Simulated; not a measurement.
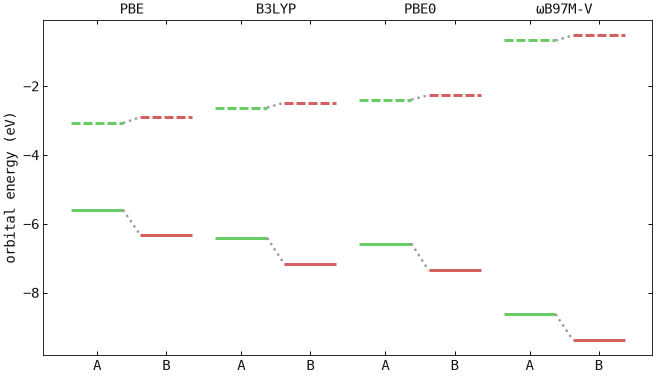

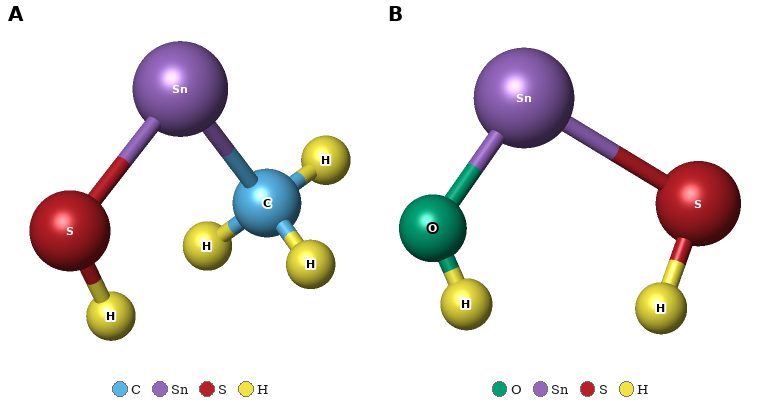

One change: A, CH₄SSn (SMILES [CH3][Sn][SH]), becomes B, SnH₂SO (SMILES [OH][Sn][SH]). CH₃ on Sn is replaced by OH. HOMO (solid) and LUMO (dashed) computed in def2-TZVPP at PBE0-D4/def2-TZVP geometries, both minima by their frequencies, gas phase.

**What does the change do to HOMO and LUMO?**

PBE: the HOMO falls by 0.73 eV, the LUMO rises by 0.17 eV, and the separation goes from 2.52 to 3.42 eV. B3LYP: the HOMO falls by 0.77 eV, the LUMO rises by 0.14 eV, and the separation goes from 3.78 to 4.70 eV. PBE0: the HOMO falls by 0.78 eV, the LUMO rises by 0.13 eV, and the separation goes from 4.18 to 5.10 eV. ωB97M-V: the HOMO falls by 0.75 eV, the LUMO rises by 0.15 eV, and the separation goes from 7.95 to 8.85 eV.

**Do the functionals agree on the effect?**

They agree on the direction for both levels; the HOMO shift lies between −0.78 and −0.73 eV and the LUMO shift between 0.13 and 0.17 eV, while the separations themselves differ by up to 5.4 eV between functionals.

Known limits of this run: core potentials past krypton; spin-orbit coupling is left out, and with Sn it can shift these values.
